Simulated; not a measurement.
# Hf3TiO8: from a guess to a relaxed structure, part 2 of 3

Aim: relax a trial structure of Hf3TiO8 and see where it ends.

DFT PBE, scalar-relativistic, plane waves, PAW. Earlier steps stand in the parts before.

## (3) A loose first relaxation

The input, input.yaml:

```yaml
crystal:
  lattice:
    - [3.72070528, 0.0, 0.0]
    - [0.0, 3.72070528, 0.0]
    - [0.0, 0.0, 10.52374373]
  atoms:
    - { symbol: Hf, position: [0.0, 0.0, 0.0] }
    - { symbol: Hf, position: [0.5, 0.5, 0.25] }
    - { symbol: Hf, position: [0.5, 0.5, 0.75] }
    - { symbol: Ti, position: [0.0, 0.0, 0.5], spin: 1.0 }
    - { symbol: O, position: [0.5, 0.0, 0.125] }
    - { symbol: O, position: [0.0, 0.5, 0.375] }
    - { symbol: O, position: [0.5, 0.0, 0.625] }
    - { symbol: O, position: [0.0, 0.5, 0.875] }
    - { symbol: O, position: [0.5, 0.0, 0.375] }
    - { symbol: O, position: [0.0, 0.5, 0.625] }
    - { symbol: O, position: [0.5, 0.0, 0.875] }
    - { symbol: O, position: [0.0, 0.5, 0.125] }
basis:
  ecutwfc: 420
kpoints:
  mp_grid: { grid: [6, 6, 2] }
hamiltonian:
  xc: pbe
scf:
  occupations: { method: gaussian, width: 0.1 }
  lower_state_search: "off"
output:
  forces: true
  stress: true
  eigenvalues: true
  populations: true
magnetization:
  spin_polarized: true
relax:
  adjacent_minimum: "off"
  f_tol: 0.04
  max_steps: 70
  cell: { stress_tol: 0.4 }
```

On the command line:

```bash
$ dft run input.yaml --threads 1 --pin off --max-ram 2560MiB --backend cpu --events-out ev --progress --plain --runs-dir out
```

The log of the run:

```text
Warning: RAYON_NUM_THREADS=1 ignored (pool sized by the plan → 1); use --threads N
Engine: dft, x86_64-unknown-linux-gnu
Pseudopotentials: kind: paw
Pseudopotential: Hf, paw, valence charge 26, recommended cutoff 420 eV (normal), Hf.paw
Pseudopotential: Ti, paw, valence charge 12, recommended cutoff 420 eV (normal), Ti.paw
Pseudopotential: O, paw, valence charge 6, recommended cutoff 420 eV (normal), O.paw
Functional definition: PBE
  parameter kappa = 0.804
  parameter beta = 0.06672455060314922
  exchange = pbe_x(kappa = kappa, mu = beta*pi^2/3)
  correlation = pbe_c(beta = beta)
Crystal: 12 atoms, lattice volume = 145.687 Å³
Basis set: ecut = 420 eV, 2875 PW (Γ), exchange–correlation on 50×50×144 points (8 copies of the dense FFT grid, shifted against one another)
Bands: 84, of which v1, the nominal top of the filled ones, is band 69 counted from 1 (68 counted from 0)
Symmetry: 16 space group operations
Space group: P4/mmm (ITA 123), of the structure as read, at distance tolerance 5.3e-5 Å
Magnetic group: BNS 123.339 (UNI 999), of the structure as read, at distance tolerance 5.3e-5 Å
k-points: 20 of 72
Non-local potential: Hf, projectors of the file, l = 0: 3, l = 1: 2, l = 2: 2, l = 3: 3
Non-local potential: Ti, projectors of the file, l = 0: 3, l = 1: 2, l = 2: 3, l = 3: 1
Non-local potential: O, projectors of the file, l = 0: 2, l = 1: 2, l = 2: 1
PAW form: soft (Blöchl's): semilocal exchange-correlation on the pseudo side does not see the compensation charge
PAW one-centre angular grid: Hf, 590 points (default); XC on 64 Gauss nodes
PAW one-centre angular grid: Ti, 590 points (default); XC on 64 Gauss nodes
PAW one-centre angular grid: O, 110 points (default); XC on 64 Gauss nodes
Initial density: superposition of atomic densities (chi_scale 0.1, normalization cell, long waves 63 % of neutral atoms (reshape's long-wave potential 1.63 eV rms, cloud 2.41 Å wide))
Starting moments: Σ|m| = 1 μB on 1 of 12 sites
Initial wavefunctions: pseudopotential atomic-orbital guess
Functional: x = pbe(κ = 0.804, μ = 0.2195149727645171), c = pbe(β = 0.06672455060314922)
SCF iter   1: F=—  HF=-54224.378832 eV  |F-HF|=—  |Δ(HF+E_count)|=         —  Δρ=5.93e-2 (↑5.93e-2 ↓4.30e-2)  dr2=2.37e1  dr2_m=6.04e-1  M=0.000 μB ∫|m|=0.213 μB  β_m=0.30  ethr=3.10e-3  ⟨swp⟩=4.4  Hψ=10465  notcnv=0  defer=1
preconditioner: auto → Resta (q_TF=auto, 2.704 Å⁻¹)  ε∞=4.7  [insulator: Δε(μ)=0.370 eV  Ē_g=18.149 eV  σ=0.100 eV  W_gap=0.99  n_scr=56 (ndim 8)  ℏωp=35.1 eV  f_vac=0.007  D(μ)=0.02/eV (n_scr^D=0)  ε∞_Penn≈4.7]
spin=Collinear: Resta preconditioning applied to the charge; magnetization (m = ρ↑ − ρ↓) channel mixes plain (no charge-response kernel on spin).
SCF iter   2: F=—  HF=-54221.045580 eV  |F-HF|=—  |Δ(HF+E_count)|=    3.33e0  Δρ=3.25e-2 (↑3.25e-2 ↓2.67e-2)  dr2=5.05e0  dr2_m=2.79e-1  M=0.000 μB ∫|m|=0.250 μB  β_m=0.30  ethr=3.10e-3  ⟨swp⟩=3.0  Hψ=6936  notcnv=0  defer=292
SCF iter   3: F=—  HF=-54220.260121 eV  |F-HF|=—  |Δ(HF+E_count)|=   7.85e-1  Δρ=2.09e-2 (↑1.46e-2 ↓2.09e-2)  dr2=1.13e0  dr2_m=1.24e-1  M=0.000 μB ∫|m|=0.289 μB  β_m=0.30  ethr=3.10e-3  ⟨swp⟩=2.5  Hψ=4112  notcnv=0  defer=398
SCF iter   4: F=—  HF=-54220.174629 eV  |F-HF|=—  |Δ(HF+E_count)|=   8.55e-2  Δρ=1.27e-2 (↑1.22e-2 ↓1.27e-2)  dr2=5.29e-1  dr2_m=7.88e-2  M=0.000 μB ∫|m|=0.207 μB  β_m=0.30  ethr=8.18e-4  ⟨swp⟩=2.1  Hψ=3323  notcnv=0  defer=394
SCF iter   5: F=—  HF=-54220.209910 eV  |F-HF|=—  |Δ(HF+E_count)|=   3.53e-2  Δρ=9.30e-3 (↑9.30e-3 ↓6.09e-3)  dr2=1.56e-1  dr2_m=4.61e-2  M=0.000 μB ∫|m|=0.165 μB  β_m=0.30  ethr=3.83e-4  ⟨swp⟩=2.2  Hψ=5942  notcnv=0  defer=394
SCF iter   6: F=—  HF=-54220.207131 eV  |F-HF|=—  |Δ(HF+E_count)|=   2.78e-3  Δρ=5.49e-3 (↑5.49e-3 ↓4.52e-3)  dr2=2.55e-2  dr2_m=2.58e-2  M=0.000 μB ∫|m|=0.140 μB  β_m=0.30  ethr=1.13e-4  ⟨swp⟩=2.0  Hψ=4406  notcnv=0  defer=395
SCF iter   7: F=—  HF=-54220.224904 eV  |F-HF|=—  |Δ(HF+E_count)|=   1.78e-2  Δρ=5.30e-3 (↑2.94e-3 ↓5.30e-3)  dr2=4.40e-2  dr2_m=1.46e-2  M=0.000 μB ∫|m|=0.120 μB  β_m=0.30  ethr=1.85e-5  ⟨swp⟩=2.0  Hψ=5802  notcnv=0  defer=395
Mixer restart at iter 7: flushing history
spin-set hold released at iteration 7 (site moments contracting): the magnetisation degrees of freedom join the quasi-Newton model from the next iteration; the mixer history was flushed
SCF iter   8: F=—  HF=-54220.222345 eV  |F-HF|=—  |Δ(HF+E_count)|=   2.56e-3  Δρ=3.16e-3 (↑3.16e-3 ↓2.31e-3)  dr2=1.09e-2  dr2_m=9.10e-3  M=0.000 μB ∫|m|=0.096 μB  β_m=0.40  ethr=1.85e-5  ⟨swp⟩=2.0  Hψ=5779  notcnv=0  defer=395
SCF iter   9: F=—  HF=-54220.224452 eV  |F-HF|=—  |Δ(HF+E_count)|=   2.11e-3  Δρ=2.17e-3 (↑1.68e-3 ↓2.17e-3)  dr2=2.86e-3  dr2_m=4.42e-3  M=0.000 μB ∫|m|=0.075 μB  β_m=0.68  ethr=7.89e-6  ⟨swp⟩=1.7  Hψ=3132  notcnv=0  defer=395
SCF iter  10: F=—  HF=-54220.227057 eV  |F-HF|=—  |Δ(HF+E_count)|=   2.60e-3  Δρ=4.82e-4 (↑4.52e-4 ↓4.82e-4)  dr2=2.18e-4  dr2_m=2.45e-4  M=0.000 μB ∫|m|=0.026 μB  β_m=0.70  ethr=2.07e-6  ⟨swp⟩=2.0  Hψ=5624  notcnv=0  defer=395
SCF iter  11: F=—  HF=-54220.227233 eV  |F-HF|=—  |Δ(HF+E_count)|=   1.76e-4  Δρ=2.36e-4 (↑1.66e-4 ↓2.36e-4)  dr2=8.44e-5  dr2_m=4.15e-5  M=0.000 μB ∫|m|=0.012 μB  β_m=0.73  ethr=1.58e-7  ⟨swp⟩=2.0  Hψ=5673  notcnv=0  defer=395
SCF iter  12: F=—  HF=-54220.227282 eV  |F-HF|=—  |Δ(HF+E_count)|=   4.92e-5  Δρ=1.43e-4 (↑1.43e-4 ↓8.78e-5)  dr2=4.13e-5  dr2_m=1.00e-5  M=0.000 μB ∫|m|=0.006 μB  β_m=0.75  ethr=6.11e-8  ⟨swp⟩=2.0  Hψ=6049  notcnv=0  defer=397
SCF iter  13: F=—  HF=-54220.227166 eV  |F-HF|=—  |Δ(HF+E_count)|=   1.16e-4  Δρ=3.31e-5 (↑3.31e-5 ↓2.28e-5)  dr2=4.00e-6  dr2_m=3.50e-7  M=0.000 μB ∫|m|=0.001 μB  β_m=0.79  ethr=2.99e-8  ⟨swp⟩=2.0  Hψ=5310  notcnv=0  defer=397
SCF iter  14: F=—  HF=-54220.227168 eV  |F-HF|=—  |Δ(HF+E_count)|=   2.10e-6  Δρ=6.75e-6 (↑5.77e-6 ↓6.75e-6)  dr2=2.22e-7  dr2_m=8.83e-9  M=0.000 μB ∫|m|=0.000 μB  β_m=0.90  ethr=2.90e-9  ⟨swp⟩=2.0  Hψ=5660  notcnv=0  defer=397
SCF iter  15: F=—  HF=-54220.227169 eV  |F-HF|=—  |Δ(HF+E_count)|=   4.51e-7  Δρ=3.76e-6 (↑3.76e-6 ↓3.63e-6)  dr2=7.69e-8  dr2_m=1.96e-9  M=0.000 μB ∫|m|=0.000 μB  β_m=0.78  ethr=7.25e-11  ⟨swp⟩=11.0  Hψ=15007  notcnv=0
iter 16 did not close the SCF: its close was put off for a magnetic moment that had not settled (scf_convergence_deferred on its scf_iter line)
SCF iter  16: F=-54220.227169 eV  HF=-54220.227169 eV  |F-HF|=3.64e-9  |Δ(HF+E_count)|=   6.17e-9  Δρ=2.50e-6 (↑2.50e-6 ↓1.72e-6)  dr2=2.48e-8  dr2_m=1.53e-9  M=0.000 μB ∫|m|=0.000 μB  β_m=0.81  ethr=5.57e-11  ⟨swp⟩=4.0  Hψ=10023  notcnv=0
iter 17 did not close the SCF: its close was put off for a magnetic moment that had not settled (scf_convergence_deferred on its scf_iter line)
SCF iter  17: F=-54220.227169 eV  HF=-54220.227169 eV  |F-HF|=6.48e-10  |Δ(HF+E_count)|=   1.96e-8  Δρ=1.15e-6 (↑4.55e-7 ↓1.15e-6)  dr2=4.10e-9  dr2_m=3.35e-10  M=0.000 μB ∫|m|=0.000 μB  β_m=0.90  ethr=1.80e-11  ⟨swp⟩=1.7  Hψ=9478  notcnv=0
SCF iter  18: F=-54220.227169 eV  HF=-54220.227169 eV  |F-HF|=3.86e-9  |Δ(HF+E_count)|=   3.75e-9  Δρ=1.01e-6 (↑1.01e-6 ↓6.27e-7)  dr2=4.71e-9  dr2_m=6.75e-11  M=0.000 μB ∫|m|=0.000 μB  ethr=2.97e-12  ⟨swp⟩=1.1  Hψ=9200  notcnv=0
WARN: the starting moments were not kept: the SCF closed with an absolute magnetisation of 1.5e-5 μB, where they sum to 1 μB in size (1 site). That is at most 0.1 of that sum. Measured as dr2_m measures the in/out step, that magnetisation stands 4.0e-11 eV from none, at or under the dr2_threshold of 1.0e-7 eV: it is no larger than a step whose dr2_m would equal this threshold. The system may hold no moment; this SCF shows only that its start led to no more than that. To try another start: raise the starting moments (crystal.atoms[].spin, magnetization.per_species, magnetization.initial_magnetization, or on a non-collinear deck that types none of these the spinor_matrix: blocks that start its atoms; where the total moment is fixed, keep their sum and leave initial_magnetization as it is; typed ones take the place of any that the run laid by itself, positive ones on a crystal's lanthanoids without a Hubbard term where scf.initial_density.shell_occupations: [] is typed) or, if the notice of its spin-set hold's release reads "site moments contracting" or "site moments show no strong build", lengthen the hold (scf.mixing.spin_hold: { on: { confirm: 4 } }). Each may lead to a state that holds a moment. A second SCF, from the converged charge density, with the starting moments and any scf.initial_density.shell_occupations laid on it anew, would have followed, and was not run: the deck does not ask for one (magnetization.retry_lost_moments is false, the default). To let it run, set magnetization.retry_lost_moments: true and run the deck again, where that key's refused combinations let it; where memory then withholds it, that run's warning says so.
SCF 1 converged in 18 iterations: F = -54220.227169 eV  dr2 = 4.71e-9
relax step   1: F+E_penalty+E_count = -54220.22716863 eV  Δ(F+E_penalty+E_count) = +0.000e0 eV  max|allowed force component| = 4.126e-1 eV/Å  Δτ_max = 0.0000 Å  P = -23.512 GPa  Ω = 145.687 Å³  (18 SCF iters, dr2 threshold 1.00e-7 eV, accepted)
[... from here on, the SCF cycles and remarks between the steps are left out ...]
relax step   2: F+E_penalty+E_count = -54221.78189658 eV  Δ(F+E_penalty+E_count) = -1.555e0 eV  max|allowed force component| = 3.001e-1 eV/Å  Δτ_max = 0.0482 Å  P = +4.739 GPa  Ω = 125.929 Å³  energy of the carried Pulay correction = +9.293e-2 eV  (12 SCF iters, dr2 threshold 1.20e-6 eV, accepted)
relax step   3: F+E_penalty+E_count = -54221.80297475 eV  Δ(F+E_penalty+E_count) = -2.108e-2 eV  max|allowed force component| = 1.258e-1 eV/Å  Δτ_max = 0.0182 Å  P = -1.031 GPa  Ω = 128.717 Å³  energy of the carried Pulay correction = +7.901e-2 eV  (8 SCF iters, dr2 threshold 1.20e-6 eV, accepted)
relax step   4: F+E_penalty+E_count = -54221.80830635 eV  Δ(F+E_penalty+E_count) = -5.332e-3 eV  max|allowed force component| = 3.835e-2 eV/Å  Δτ_max = 0.0083 Å  P = -0.335 GPa  Ω = 128.402 Å³  energy of the carried Pulay correction = +8.056e-2 eV  (6 SCF iters, dr2 threshold 1.20e-6 eV, accepted)
relax step   5: F+E_penalty+E_count = -54221.81081999 eV  Δ(F+E_penalty+E_count) = -2.514e-3 eV  max|allowed force component| = 4.319e-3 eV/Å  Δτ_max = 0.0015 Å  P = -0.003 GPa  Ω = 128.220 Å³  energy of the carried Pulay correction = +8.147e-2 eV  (5 SCF iters, dr2 threshold 1.20e-6 eV, accepted)
relax step   6: F+E_penalty+E_count = -54221.76531229 eV  Δ(F+E_penalty+E_count) = +4.551e-2 eV  max|allowed force component| = 4.784e-3 eV/Å  Δτ_max = 0.0000 Å  P = -0.612 GPa  Ω = 128.220 Å³  stress off target by 6.17e-1 GPa  SCF on the basis re-selected at this cell (its energy is not comparable with the rows above)  (7 SCF iters)
relax step   7: F+E_penalty+E_count = -54221.76766648 eV  Δ(F+E_penalty+E_count) = -2.354e-3 eV  max|allowed force component| = 6.002e-4 eV/Å  Δτ_max = 0.0005 Å  P = +0.004 GPa  Ω = 127.901 Å³  energy of the carried Pulay correction = +1.744e-3 eV  (6 SCF iters, dr2 threshold 9.51e-7 eV, accepted)
relax step   8: F+E_penalty+E_count = -54221.76623762 eV  Δ(F+E_penalty+E_count) = +1.429e-3 eV  max|allowed force component| = 7.167e-4 eV/Å  Δτ_max = 0.0000 Å  P = -0.013 GPa  Ω = 127.901 Å³  stress off target by 1.43e-2 GPa  SCF on the basis re-selected at this cell (its energy is not comparable with the rows above)  (5 SCF iters)
basis re-selected at this cell: Δ(F+E_penalty+E_count) = +1.429e-3 eV, ΔP = -0.017 GPa vs the last step (what re-selecting the basis moved, of the pressure what is left beyond the Pulay correction that the steps carried, after the strain that the cell walked since its last selection, with what the two solves' SCF thresholds leave and, on support functions, any second-order correction that the steps lacked; it is no measure of the basis error at this ecutwfc). This SCF's stress stands 1.43e-2 GPa from its target on what of the cell is left free (relax.cell.stress_tol is 4.00e-1 GPa) and its largest allowed force component is 7.17e-4 eV/Å (relax.f_tol is 4.00e-2 eV/Å): within both
SCF converged after 5 iterations
Magnetization: 0.0000 μB (69.0000 up, 69.0000 down)
Absolute magnetization: 0.0000 μB (∫|ρ↑−ρ↓|, with the PAW one-centre terms)
Spin contamination: 0.0000 ħ² per cell (⟨S²⟩ above its minimum at these occupations)
Per-site moments (μB) at R_I (Å): [(2.42367034333046e-9, 0.9047448862781229), (6.981955161953189e-9, 0.9032137818116108), (6.981955358084057e-9, 0.9032137818116104), (7.327431755195116e-8, 0.8866050605984793), (-3.988430221872454e-9, 0.9047448862781229), (-3.792665319266912e-8, 0.8866050605984793), (-3.792665320078095e-8, 0.8866050605984795), (-3.988429928806298e-9, 0.9047448862781237), (-3.792665320886005e-8, 0.8866050605984793), (-3.792665317842296e-8, 0.8866050605984795), (-3.988430220049083e-9, 0.9047448862781237), (-3.988429928456314e-9, 0.9047448862781229)]
Free energy (F): -54221.766238 eV
Harris-Foulkes:  -54221.766238 eV  (|F-HF|=2.33e-9)
Internal energy: -54221.766238 eV  (E = F + TS)
E sigma→0 (E₀):  -54221.766238 eV
Fermi energy:    15.511403 eV
--- Per-component energies (eV) ---
  E_band       = -58.339194
  E_kinetic    = 2935.234329
  E_local      = -19842.942326  (includes V_loc(G=0)·N_el)
  E_nonlocal   = -3343.094101
  E_hartree    = 9020.040279
  E_xc         = -1589.552181
  E_vxc        = -1676.431402  (∫ρ·V_xc dr)
  E_paw        = -23088.222324  (= ΣΔE_a)
  E_vpaw       = 3828.798265  (= ΣTr[D̂ρ^β])
  E_aug_tail   = 0.019766  (compensation charges beyond the density's cutoff)
  E_ewald      = -18313.249679
  E_smearing   = -0.000000  (= −TS)
  E_closure    = -0.000000  (closes the sum)
  Σ components = -54221.766238   (vs F -54221.766238, Δ=0.00e0)
--- Forces (eV/Å), atoms counted from 1 ---
  atom   1  Hf    -0.00000000    -0.00000000     0.00000000
  atom   2  Hf     0.00000000     0.00000000    -0.00021704
  atom   3  Hf     0.00000000     0.00000000     0.00021704
  atom   4  Ti    -0.00000000    -0.00000000     0.00000000
  atom   5  O     -0.00000000     0.00000000     0.00011465
  atom   6  O      0.00000000     0.00000000     0.00071668
  atom   7  O      0.00000000     0.00000000    -0.00071668
  atom   8  O      0.00000000     0.00000000    -0.00011465
  atom   9  O     -0.00000000     0.00000000     0.00071668
  atom  10  O      0.00000000     0.00000000    -0.00071668
  atom  11  O     -0.00000000     0.00000000    -0.00011465
  atom  12  O      0.00000000     0.00000000     0.00011465
  max |Σ_I F_I| component: 3.47e-18 eV/Å
--- Stress (GPa, compression-positive) ---
       -0.011609       0.000000       0.000000
        0.000000      -0.011609       0.000000
        0.000000       0.000000      -0.014332
  P = ⅓ Tr σ = -0.0125 GPa (-0.125 kbar)
--- Band table (eV; the first three rows and the last of 40) ---
  k-point 0 ↑: bands = ["-46.2977", "-46.2702", "-46.2686", "-42.9680", "-19.1664", "-19.0692", "-19.0692", "-15.2338", "-15.0582", "-14.9442", "-14.9442", "-14.8943", "-14.8905", "-14.8905", "-14.8559", "-14.8559", "-4.0585", "-3.1767", "-3.0639", "-2.2624", "-2.0221", "-1.7527", "-1.7212", "-1.0828", "3.8167", "3.8167", "3.8241", "3.8451", "3.8451", "3.8460", "3.8460", "3.8546", "3.8546", "3.8565", "3.8603", "3.8712", "3.8816", "3.8816", "3.8857", "3.8874", "3.8874", "3.8890", "3.8949", "3.9493", "4.0573", "8.2642", "9.3883", "9.3919", "9.3919", "9.9231", "9.9231", "10.1208", "10.1208", "10.6836", "10.6966", "11.1290", "11.1290", "11.6412", "11.7436", "13.1389", "13.1389", "13.9485", "13.9485", "14.0619", "14.0619", "14.1529", "14.1529", "14.1588", "14.8163", "16.2204", "16.4661", "18.5153", "18.5831", "18.8724", "18.9158", "18.9345", "18.9345", "19.2689", "19.3971", "20.0035", "20.7961", "22.1224", "22.8904", "23.0885"]
[... 3 lines left out ...]
--- Relaxed structure (6 steps of the walk, 6 accepted, 2 SCFs on fresh bases) ---
  F+E_penalty+E_count = -54221.76623762 eV   max|allowed force component| = 7.167e-4 eV/Å   (the final SCF, on the basis selected at the relaxed cell)
  cell:  # Å, volume = 127.9014 Å³
    - [3.562757841512002, -8.171028744446167e-34, 0.0]
    - [-8.171028744446167e-34, 3.562757841512002, 0.0]
    - [0.0, 0.0, 10.076339147194833]
  atoms:
    - { symbol: Hf, position: [1.5097394844263068e-35, 5.745771921756368e-36, -4.1424386102968436e-20] }
    - { symbol: Hf, position: [0.49999999999999994, 0.49999999999999994, 0.25428883935680646] }
    - { symbol: Hf, position: [0.49999999999999994, 0.49999999999999994, 0.7457111606431933] }
    - { symbol: Ti, position: [3.774348711065767e-36, -2.342118173384561e-36, 0.49999999999999994] }
    - { symbol: O, position: [0.49999999999999994, -7.245401543563863e-37, 0.126989390280099] }
    - { symbol: O, position: [2.156770692037574e-36, 0.49999999999999994, 0.38064578102788943] }
    - { symbol: O, position: [0.49999999999999994, -1.533329163870463e-36, 0.6193542189721105] }
    - { symbol: O, position: [-2.29156886028993e-35, 0.49999999999999994, 0.8730106097199005] }
    - { symbol: O, position: [0.49999999999999994, -1.533329163870463e-36, 0.38064578102788943] }
    - { symbol: O, position: [8.627082768150317e-36, 0.49999999999999994, 0.6193542189721105] }
    - { symbol: O, position: [0.49999999999999994, 2.5106158837000065e-36, 0.8730106097199005] }
    - { symbol: O, position: [3.77434871106577e-36, 0.49999999999999994, 0.126989390280099] }
--- Löwdin populations: 12 sites ---
  site symbol       q [e]    m [muB]
     0     Hf     24.5373     0.0000
     1     Hf     24.5507     0.0000
     2     Hf     24.5507     0.0000
     3     Ti     10.5451     0.0000
     4      O      6.6856    -0.0000
     5      O      6.6749    -0.0000
     6      O      6.6749    -0.0000
     7      O      6.6856    -0.0000
     8      O      6.6749    -0.0000
     9      O      6.6749    -0.0000
    10      O      6.6856    -0.0000
    11      O      6.6856    -0.0000
  spilling = 0.002712 (of n_electrons = 138.000000)
```

It took 9.8 min on 1 thread of Intel Xeon at 2.50GHz (Skylake/Cascade Lake), shared host; peak memory 0.74 GiB.

Relaxation path:

```
step  E - E(step 1) (eV/cell)  largest force component (eV/Å)  pressure (GPa)  volume (Å³)
   1                   0.0000                          0.4126          -23.51       145.69
   2                  -1.5547                          0.3001            4.74       125.93
   3                  -1.5758                          0.1258           -1.03       128.72
   4                  -1.5811                          0.0384           -0.33       128.40
   5                  -1.5837                          0.0043            0.00       128.22
   6                  -1.5381                          0.0048           -0.61       128.22
   7                  -1.5405                          0.0006            0.00       127.90
   8                  -1.5391                          0.0007           -0.01       127.90
```

Step 1 is the start. Steps 6, 8 each repeat the geometry before them on a plane-wave basis chosen anew, so the energy can jump there without any move.

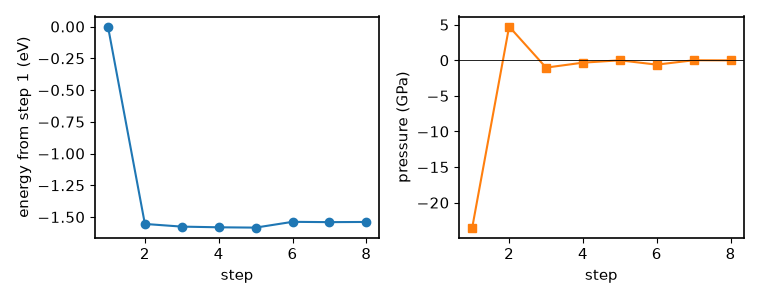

Energy and pressure along the relaxation.

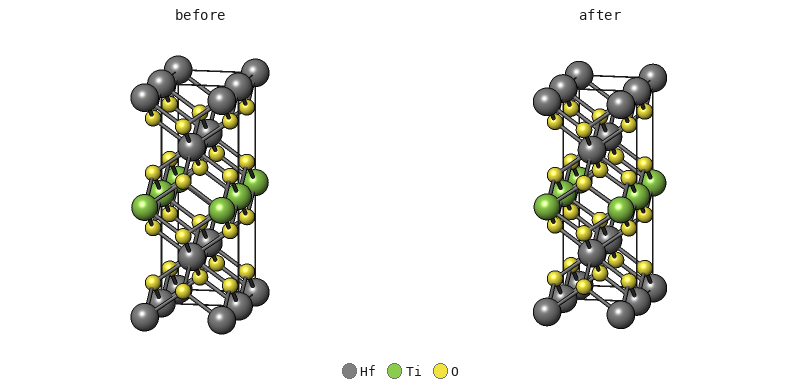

The structure before (left) and after (right) the relaxation, drawn at the same scale.

|  | before | after | change |
| --- | --- | --- | --- |
| a (Å) | 3.721 | 3.563 | -4.2 % |
| b (Å) | 3.721 | 3.563 | -4.2 % |
| c (Å) | 10.524 | 10.076 | -4.3 % |
| volume (Å³/atom) | 12.14 | 10.66 | -12.2 % |
| shortest distance (Å) | 2.278 | 2.149 | -5.7 % |
| space group (0.01 Å) | P4/mmm | P4/mmm | same |

The run keeps the 16 symmetry operations of the start, so it could not have lowered the symmetry.

Per atom:

```
atom  Löwdin electrons
 Hf1             24.54
 Hf2             24.55
 Hf3             24.55
 Ti4             10.55
  O5              6.69
  O6              6.67
  O7              6.67
  O8              6.69
  O9              6.67
 O10              6.67
 O11              6.69
 O12              6.69
```

The Löwdin counts miss 0.37 of the 138 electrons, which the atomic orbitals do not span, so they are no charges.

(Continued in part 3 of 3.)
